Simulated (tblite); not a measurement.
C₁₀H₁₄F₄O₂Si₄: geometry relaxation (part 1 of 2)

C₁₀H₁₄F₄O₂Si₄, computed with GFN2-xTB geometry optimisation, gas phase (tblite 0.8.0).

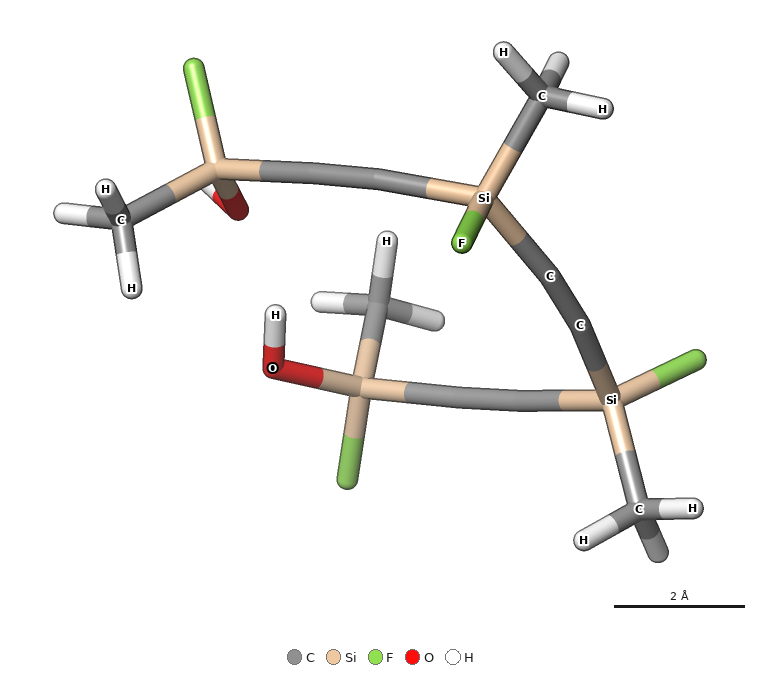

**Figure 1.** The structure as given in the input (stick view, seen at a tilt).

### Input
```
{"job": {"xc": "GFN2-xTB", "basis": "xTB", "kind": "relax"}, "charge": 0, "multiplicity": 1}
C     -2.901600    -2.470700     3.339100
Si    -1.791100    -2.585200     1.868000
F     -1.744400    -4.124100     1.395500
C     -0.021000    -2.069200     2.271000
C      1.082500    -1.614000     2.389500
Si     2.719000    -0.696200     2.282600
C      4.162200    -1.830600     2.048600
F      2.935400     0.107100     3.667900
C      2.583300     0.571300     0.899200
C      2.368800     1.344900     0.003400
Si     1.930200     2.505800    -1.401300
C      1.800500     4.263600    -0.840900
O      0.554600     1.996700    -2.196000
F      3.108200     2.431500    -2.497100
C     -2.374400    -1.527500     0.429700
C     -2.664700    -0.817700    -0.480300
Si    -3.028500     0.337500    -1.923600
C     -2.709300    -0.501600    -3.553800
O     -2.187500     1.762900    -1.775200
F     -4.585800     0.700400    -1.863700
H     -3.928700    -2.781100     3.089500
H     -2.969200    -1.437700     3.713800
H     -2.553400    -3.092700     4.173900
H      5.096600    -1.284300     2.011900
H      4.072700    -2.398300     1.125200
H      4.224900    -2.552200     2.881700
H      1.001700     4.395900    -0.110300
H      2.735000     4.604800    -0.373400
H      1.595300     4.932200    -1.687700
H      0.605200     2.201000    -3.148300
H     -2.961000     0.164600    -4.387700
H     -1.655100    -0.763400    -3.654100
H     -3.301500    -1.410300    -3.655100
H     -1.212500     1.666200    -1.743100
```

The first line tells a small driver script what to run in tblite; the rest is the geometry in Å.

Hardware: 1 CPU thread, shared host.

Launch command:
```bash
OMP_NUM_THREADS=1 python <driver script> task.json out
```

### Log
```
step      E/eV     max force
  0   -1704.72110    2.632
  1   -1704.67442    5.165
  2   -1704.92279    0.407
  3   -1704.93931    0.486
  4   -1704.96222    0.945
  5   -1704.99017    0.643
  6   -1705.00826    0.285
  7   -1705.02097    0.269
  8   -1705.02860    0.235
  9   -1705.03295    0.559
 10   -1705.03741    0.262
 11   -1705.04001    0.134
 12   -1705.04328    0.085
 13   -1705.04505    0.112
 14   -1705.04736    0.092
 15   -1705.04891    0.073
 16   -1705.05057    0.078
 17   -1705.05222    0.084
 18   -1705.05385    0.073
 19   -1705.05504    0.072
 20   -1705.05592    0.071
 21   -1705.05669    0.057
 22   -1705.05747    0.057
 23   -1705.05817    0.052
 24   -1705.05874    0.037
 25   -1705.05874    0.037
 26   -1705.05899    0.035
 27   -1705.05930    0.141
 28   -1705.05967    0.038
 29   -1705.05979    0.031
 30   -1705.06021    0.039
 31   -1705.06036    0.126
 32   -1705.06062    0.038
 33   -1705.06080    0.052
 34   -1705.06109    0.052
 35   -1705.06127    0.100
 36   -1705.06144    0.067
 37   -1705.06161    0.026
 38   -1705.06178    0.034
 39   -1705.06190    0.042
 40   -1705.06212    0.038
 41   -1705.06229    0.030
 42   -1705.06248    0.035
 43   -1705.06269    0.037
 44   -1705.06295    0.046
 45   -1705.06318    0.034
 46   -1705.06336    0.022
 47   -1705.06354    0.035
 48   -1705.06377    0.043
 49   -1705.06404    0.047
 50   -1705.06430    0.039
 51   -1705.06453    0.026
 52   -1705.06475    0.029
 53   -1705.06500    0.038
 54   -1705.06525    0.041
 55   -1705.06546    0.041
 56   -1705.06570    0.045
 57   -1705.06602    0.049
 58   -1705.06670    0.077
 59   -1705.06723    0.092
 60   -1705.06769    0.074
 61   -1705.06811    0.060
 62   -1705.06861    0.051
 63   -1705.06875    0.173
 64   -1705.06935    0.106
 65   -1705.06957    0.038
 66   -1705.06980    0.040
 67   -1705.07004    0.049
 68   -1705.07043    0.057
 69   -1705.07091    0.044
 70   -1705.07142    0.055
 71   -1705.07179    0.059
 72   -1705.07197    0.094
 73   -1705.07223    0.023
 74   -1705.07241    0.021
 75   -1705.07264    0.019
 76   -1705.07282    0.029
 77   -1705.07300    0.051
 78   -1705.07316    0.042
 79   -1705.07335    0.023
 80   -1705.07353    0.032
 81   -1705.07377    0.056
 82   -1705.07403    0.042
 83   -1705.07426    0.108
 84   -1705.07449    0.034
 85   -1705.07480    0.028
 86   -1705.07537    0.050
 87   -1705.07569    0.056
 88   -1705.07641    0.086
 89   -1705.07691    0.093
 90   -1705.07750    0.053
 91   -1705.07785    0.102
 92   -1705.07829    0.082
 93   -1705.07834    0.140
 94   -1705.07904    0.050
 95   -1705.07954    0.105
 96   -1705.07971    0.149
 97   -1705.08004    0.041
 98   -1705.08024    0.060
 99   -1705.08048    0.168
100   -1705.08086    0.085
101   -1705.08150    0.093
102   -1705.08196    0.099
103   -1705.08235    0.089
104   -1705.08281    0.071
105   -1705.08328    0.093
106   -1705.08394    0.135
107   -1705.08460    0.109
108   -1705.08575    0.075
109   -1705.08628    0.070
110   -1705.08702    0.041
111   -1705.08745    0.033
112   -1705.08790    0.062
113   -1705.08830    0.057
114   -1705.08869    0.037
115   -1705.08907    0.038
116   -1705.08946    0.059
117   -1705.08981    0.060
118   -1705.09010    0.035
119   -1705.09036    0.034
120   -1705.09063    0.054
121   -1705.09094    0.059
122   -1705.09119    0.038
123   -1705.09138    0.023
124   -1705.09157    0.033
125   -1705.09181    0.044
126   -1705.09208    0.040
127   -1705.09231    0.029
128   -1705.09247    0.024
129   -1705.09257    0.022
130   -1705.09267    0.024
131   -1705.09277    0.023
132   -1705.09290    0.023
133   -1705.09305    0.036
134   -1705.09321    0.034
135   -1705.09338    0.029
136   -1705.09353    0.028
137   -1705.09366    0.033
138   -1705.09379    0.034
139   -1705.09390    0.030
140   -1705.09400    0.022
141   -1705.09411    0.022
142   -1705.09423    0.029
143   -1705.09441    0.048
144   -1705.09463    0.050
145   -1705.09483    0.033
146   -1705.09497    0.025
147   -1705.09507    0.020
148   -1705.09519    0.030
149   -1705.09535    0.036
150   -1705.09552    0.034
151   -1705.09567    0.027
152   -1705.09580    0.025
153   -1705.09593    0.029
154   -1705.09606    0.033
155   -1705.09619    0.029
156   -1705.09630    0.033
157   -1705.09638    0.055
158   -1705.09650    0.040
159   -1705.09662    0.033
160   -1705.09669    0.062
161   -1705.09676    0.024
162   -1705.09679    0.023
163   -1705.09687    0.030
164   -1705.09696    0.025
165   -1705.09707    0.025
166   -1705.09721    0.021
167   -1705.09730    0.020
168   -1705.09745    0.024
169   -1705.09759    0.033
170   -1705.09775    0.029
171   -1705.09792    0.031
172   -1705.09813    0.034
173   -1705.09838    0.038
174   -1705.09867    0.051
175   -1705.09895    0.043
176   -1705.09919    0.026
177   -1705.09939    0.028
178   -1705.09963    0.041
179   -1705.09993    0.052
180   -1705.10029    0.044
181   -1705.10066    0.036
182   -1705.10103    0.037
183   -1705.10138    0.042
184   -1705.10170    0.047
185   -1705.10196    0.034
186   -1705.10219    0.030
187   -1705.10240    0.026
188   -1705.10262    0.034
189   -1705.10285    0.027
190   -1705.10307    0.024
191   -1705.10328    0.023
192   -1705.10346    0.023
193   -1705.10361    0.021
194   -1705.10373    0.020
195   -1705.10386    0.019
196   -1705.10400    0.019
197   -1705.10414    0.024
198   -1705.10426    0.021
199   -1705.10435    0.018
200   -1705.10443    0.017
201   -1705.10454    0.016
202   -1705.10466    0.018
203   -1705.10478    0.019
204   -1705.10490    0.019
205   -1705.10501    0.019
206   -1705.10515    0.026
207   -1705.10532    0.030
208   -1705.10550    0.026
209   -1705.10566    0.021
210   -1705.10580    0.020
211   -1705.10595    0.025
212   -1705.10614    0.031
213   -1705.10636    0.029
214   -1705.10659    0.029
215   -1705.10679    0.026
216   -1705.10701    0.032
217   -1705.10721    0.027
218   -1705.10736    0.020
219   -1705.10749    0.020
220   -1705.10764    0.020
221   -1705.10780    0.025
222   -1705.10792    0.063
223   -1705.10801    0.050
224   -1705.10808    0.022
225   -1705.10813    0.053
226   -1705.10817    0.051
227   -1705.10823    0.035
228   -1705.10837    0.030
229   -1705.10842    0.066
230   -1705.10851    0.030
231   -1705.10858    0.019
232   -1705.10864    0.020
233   -1705.10871    0.025
234   -1705.10883    0.030
235   -1705.10894    0.023
236   -1705.10903    0.017
237   -1705.10910    0.017
238   -1705.10919    0.023
239   -1705.10931    0.030
240   -1705.10945    0.028
241   -1705.10959    0.023
242   -1705.10970    0.022
243   -1705.10983    0.028
244   -1705.10997    0.029
245   -1705.11012    0.020
246   -1705.11022    0.017
247   -1705.11028    0.015
248   -1705.11034    0.014
249   -1705.11040    0.015
250   -1705.11046    0.017
251   -1705.11053    0.015
252   -1705.11059    0.017
253   -1705.11064    0.014
254   -1705.11069    0.013
255   -1705.11074    0.015
256   -1705.11079    0.015
257   -1705.11084    0.014
258   -1705.11088    0.012
259   -1705.11092    0.013
260   -1705.11095    0.014
261   -1705.11098    0.009
262   -1705.11099    0.008
263   -1705.11101    0.010
264   -1705.11104    0.014
265   -1705.11106    0.012
266   -1705.11108    0.011
267   -1705.11110    0.010
268   -1705.11112    0.010
269   -1705.11115    0.012
270   -1705.11117    0.010
271   -1705.11120    0.011
272   -1705.11122    0.012
273   -1705.11125    0.017
274   -1705.11129    0.017
275   -1705.11132    0.010
276   -1705.11135    0.008
277   -1705.11137    0.012
278   -1705.11139    0.013
279   -1705.11142    0.010
280   -1705.11144    0.010
281   -1705.11147    0.009
282   -1705.11149    0.008
283   -1705.11151    0.008
284   -1705.11153    0.009
285   -1705.11155    0.009
286   -1705.11156    0.019
287   -1705.11157    0.018
288   -1705.11158    0.019
289   -1705.11159    0.015
290   -1705.11161    0.011
291   -1705.11162    0.011
292   -1705.11164    0.030
293   -1705.11165    0.035
294   -1705.11167    0.013
295   -1705.11169    0.014
296   -1705.11170    0.017
297   -1705.11173    0.012
298   -1705.11175    0.010
299   -1705.11176    0.009
300   -1705.11178    0.011
301   -1705.11179    0.010
302   -1705.11180    0.007
303   -1705.11181    0.006
304   -1705.11183    0.008
305   -1705.11184    0.008
306   -1705.11185    0.008
307   -1705.11187    0.009
308   -1705.11188    0.009
309   -1705.11190    0.009
310   -1705.11193    0.012
311   -1705.11194    0.010
312   -1705.11196    0.006
313   -1705.11197    0.007
314   -1705.11197    0.005
315   -1705.11198    0.005
316   -1705.11198    0.004
```

### Trajectory as extended XYZ (Å, eV, eV/Å), 6 of the 12 frames kept, from step=0 to step=316
```
34
Properties=species:S:1:pos:R:3:forces:R:3 step=0 energy=-1704.72110
C    -2.9016   -2.4707    3.3391   -0.9150   0.2680   1.0360
Si   -1.7911   -2.5852    1.8680    0.9120   0.6190  -0.7580
F    -1.7444   -4.1241    1.3955    0.0410  -0.2480  -0.1460
C    -0.0210   -2.0692    2.2710   -1.6010  -0.5260  -0.4090
C     1.0825   -1.6140    2.3895    1.4430   0.8970  -0.0760
Si    2.7190   -0.6962    2.2826   -1.0780   0.4020  -0.2190
C     4.1622   -1.8306    2.0486    0.5060  -0.8770   0.1920
F     2.9354    0.1071    3.6679   -0.0370   0.1040   0.0710
C     2.5833    0.5713    0.8992   -0.0240  -0.7220   0.8730
C     2.3688    1.3449    0.0034   -0.4130   0.5950  -1.0160
Si    1.9302    2.5058   -1.4013   -0.4650  -1.1450   0.3430
C     1.8005    4.2636   -0.8409    0.0990   1.0550   0.2650
O     0.5546    1.9967   -2.1960    0.9720   0.3340  -0.4600
F     3.1082    2.4315   -2.4971    0.1520  -0.1000  -0.2580
C    -2.3744   -1.5275    0.4297    0.8130  -1.5590   1.9590
C    -2.6647   -0.8177   -0.4803   -0.5970   1.6090  -1.9470
Si   -3.0285    0.3375   -1.9236    0.8300   0.7370   0.9790
C    -2.7093   -0.5016   -3.5538    0.1520  -0.1830  -0.6710
O    -2.1875    1.7629   -1.7752   -0.0280  -1.2770   0.0400
F    -4.5858    0.7004   -1.8637   -0.1760   0.2310   0.0910
H    -3.9287   -2.7811    3.0895    0.3950   0.0620   0.1450
H    -2.9692   -1.4377    3.7138    0.0370  -0.4030  -0.1330
H    -2.5534   -3.0927    4.1739   -0.1410   0.1520  -0.2640
H     5.0966   -1.2843    2.0119    0.1420   0.0210   0.0120
H     4.0727   -2.3983    1.1252    0.0500  -0.0170   0.0650
H     4.2249   -2.5522    2.8817    0.0460   0.2820  -0.3950
H     1.0017    4.3959   -0.1103    0.1230   0.0340  -0.1210
H     2.7350    4.6048   -0.3734   -0.3670  -0.0960  -0.1670
H     1.5953    4.9322   -1.6877    0.0470  -0.1230   0.2920
H     0.6052    2.2010   -3.1483   -0.2910  -0.2860   0.7060
H    -2.9610    0.1646   -4.3877    0.0360  -0.2320   0.1750
H    -1.6551   -0.7634   -3.6541   -0.1710  -0.0690  -0.0550
H    -3.3015   -1.4103   -3.6551    0.1370   0.1060  -0.0740
H    -1.2125    1.6662   -1.7431   -0.6310   0.3540  -0.0760
```

The GFN2-xTB geometry optimisation behind this (34 atoms in its input) took 7.9 s of wall time on one thread of Arm Neoverse V2. The machine was shared with other jobs.
